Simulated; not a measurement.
## Single-point calculation of SnSe

The run: single-point calculation of SnSe (slab, 4 atoms in the cell). Method and program: DFT, PBE, dispersion d3bj, plane waves, PAW (unnamed code).

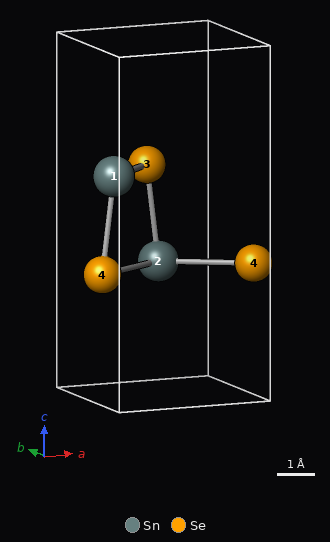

Fig. 1: The structure (ball-and-stick view of the cell of the calculation, with the vacuum cut short, seen slightly off an axis; atoms are numbered from 1 in the order of the input). Near neighbours in the crystal (not all of them lie inside the picture): Sn has 5 Se at 2.73 to 3.36 Å; Se has 5 Sn at 2.73 to 3.36 Å.

### Input
```yaml
crystal:
  lattice:
    - [4.5066406035, 0.0, 0.0]
    - [0.0, 4.2645105321, 0.0]
    - [0.0, 0.0, 30.0]
  atoms:
    - { symbol: Sn, position: [0.0679570476, 0.25, 0.5476783069] }
    - { symbol: Sn, position: [0.5679570476, 0.75, 0.4523216931] }
    - { symbol: Se, position: [0.4920429524, 0.75, 0.5424829807] }
    - { symbol: Se, position: [-0.0079570476, 0.25, 0.4575170193] }
  periodic: [true, true, false]
kpoints:
  mp_grid: { grid: [6, 8, 1] }
hamiltonian:
  xc: pbe
  dispersion: d3bj
  pseudopotentials: { kind: paw, source: jth }
scf:
  occupations: { method: fermi_dirac, width: 0.05 }
output:
  forces: true
  eigenvalues: true
  stress: true
```

Command:
```bash
dft run input.yaml --threads 2 --pin off --max-ram 5120MiB --backend cpu --events-out ev --progress --plain --runs-dir out
```

### What the program printed
```
Warning: [file] the checks of this Sn dataset prove no rule for summing its radial tables, as where they were carried onto another mesh than they were made on, and Gregory's rule is taken, under which a leading mesh point left out moves its sums only by what lay on the interval it spanned. That does not make them correct, and they differ from Quantum ESPRESSO's on this file; a re-export a fraction of a mesh step off can move them. hamiltonian.pseudopotentials.radial_quadrature: simpson_from_first_knot sums it by `pw.x`'s rule; on a PAW file no value gives `pw.x`'s numbers. What more to know: hamiltonian.pseudopotentials.radial_quadrature, in the input reference
Warning: [file] the checks of this Se dataset prove no rule for summing its radial tables, as where they were carried onto another mesh than they were made on, and Gregory's rule is taken, under which a leading mesh point left out moves its sums only by what lay on the interval it spanned. That does not make them correct, and they differ from Quantum ESPRESSO's on this file; a re-export a fraction of a mesh step off can move them. hamiltonian.pseudopotentials.radial_quadrature: simpson_from_first_knot sums it by `pw.x`'s rule; on a PAW file no value gives `pw.x`'s numbers. What more to know: hamiltonian.pseudopotentials.radial_quadrature, in the input reference
Engine: dft, x86_64-unknown-linux-gnu
Pseudopotentials: kind: paw
Pseudopotential: Sn, paw, valence charge 14, recommended cutoff 6600 eV (normal), Sn.paw
Pseudopotential: Se, paw, valence charge 6, recommended cutoff 270 eV (normal), Se.paw
Functional definition: PBE
  parameter kappa = 0.804
  parameter beta = 0.06672455060314922
  exchange = pbe_x(kappa = kappa, mu = beta*pi^2/3)
  correlation = pbe_c(beta = beta)
Error: memory limit exceeded: the `cold-start seed` phase needs 13.50 GiB against the run's memory maximum of 5.00 GiB; largest carriers: ion tables 5.13 GiB, wavefunctions 5.02 GiB, plane-wave basis 1.75 GiB, fft grid 0.48 GiB, trial-orbital tables 0.48 GiB; this run sums exchange and correlation above basis.xc_grid: 1 (its plan line states the level, which a resume's fixed deck keeps): xc box scratch, where this phase holds it, is freed by typing basis.xc_grid: 1 where that is served, the dense box, on which forces and the stress change with where the atoms sit on the grid; above 1 it holds sets of fields, each of the dense FFT grid's size, one where xc_sum_sets_ram_shed is told, and more where that grid is small for the threads, which a lower --threads can ease, or where more sets divide its points along the first axis more evenly among the threads; basis.xc_grid: 2 can take less where it holds more than four sets; beside a kernel that the sum folds it holds no such fields, which stand under nonlocal-correlation fold; on files that bring a core charge a lower level frees more under converged xc re-evaluation or converged xc re-evaluation excess, where this phase holds it, and far more under ion tables or, behind the SCF, source scf tables, which hold that charge on the exchange–correlation grid, the cube of the level in points for each point of the dense grid (where the key is left out runs that use forces, runs that use the stress, dielectric runs by a finite field, finite-displacement phonons, runs of phonons.displacement_patterns under a GGA or a meta-GGA, phonons by method: dfpt, dielectric runs by the response, runs on support functions, runs on PAW files under a meta-GGA or a hybrid on one, runs at kind: all_electron or under a hybrid on a GGA, runs under a text's formulas of a gradient, and runs on PAW files that evaluate rPW86 or Becke's exchange or LYP's correlation can take a finer level, which can go by the root key accuracy; a number is taken as typed; a frozen pass over a finer state takes that state's level too); a lower level also moves a phonon response's frequencies, a U that a linear-response series measures and a field's Born charges, by the response (dielectric, § Limitations, in the input reference) or by a finite field; with basis.ecutrho_ratio left out a phonons.method: dfpt run under a GGA can take a denser grid at level 1, and more memory; under checkpoint.post_process_only, output.atomic_orbital_hamiltonian's pass stands at its saved state's level: that level is lowered only in the run that saves the state, and a lower --threads takes less chiefly on a dense grid that is small for the threads; a later phase of this entry needs more than this one; a spill directory would not be enough: with 20 of 20 wavefunction blocks spilled the largest phase would still need 22.05 GiB
with nothing else changed it takes a maximum of at least 13.50 GiB, with nothing to spare, and 14.85 GiB leaves up to a tenth: --max-ram 14.85GiB where that set the maximum, else more of the term that did, and with no share typed, where 14.85 GiB is over 0.88 of the host's memory or its container's limit, a share of 0.88 or more that holds the maximum too (--max-ram-frac F), where one does; The budget is ten elevenths of this run's memory maximum, which was set by `override`, `--max-ram`. Only more of that lifts it, as far as the next of its terms, where there is one: `probe`, the memory found free on the host or within its container's limit (plus what this process already holds); `hard-limit-fraction`, `--max-ram-frac`'s share of the host's memory or its container's limit, at most the whole. Or run on fewer --threads (every phase holds memory for each worker), or reduce the deck (k-points, bands, cutoff, basis.xc_grid; a resume cannot: its deck is fixed); --dry-run prints the memory plan (there is none under scf.eigensolver.kind: dense, nor of a phonons: deck that is refused for the q-mesh of its integrals; under relax.cell it leaves out what runs after the relaxation; the manual's page Python interface lists what else it leaves out, under The engine at run.memory_plan())
```

### Outcome

```tsv
quantity	value
outcome	refused by the program
hardware	2 threads of AMD EPYC (Zen 5), 64 GiB of memory available, shared host
```

Settings chosen away from the usual ones: scf.occupations.method set to fermi_dirac (from gaussian); scf.occupations.width set to 0.05 (from 0.02); hamiltonian.pseudopotentials set to {"kind": "paw", "source": "jth"}; basis.ecutwfc removed. The program refused the input: “memory limit exceeded: the `cold-start seed` phase needs 13.50 GiB against the run's memory maximum of 5.00 GiB; largest carriers: ion tables 5.13 GiB, wavefunctions 5.02 GiB, plane-wave basis 1.75 GiB, fft grid 0.48 GiB, trial-orbital tables 0.48 GiB …”
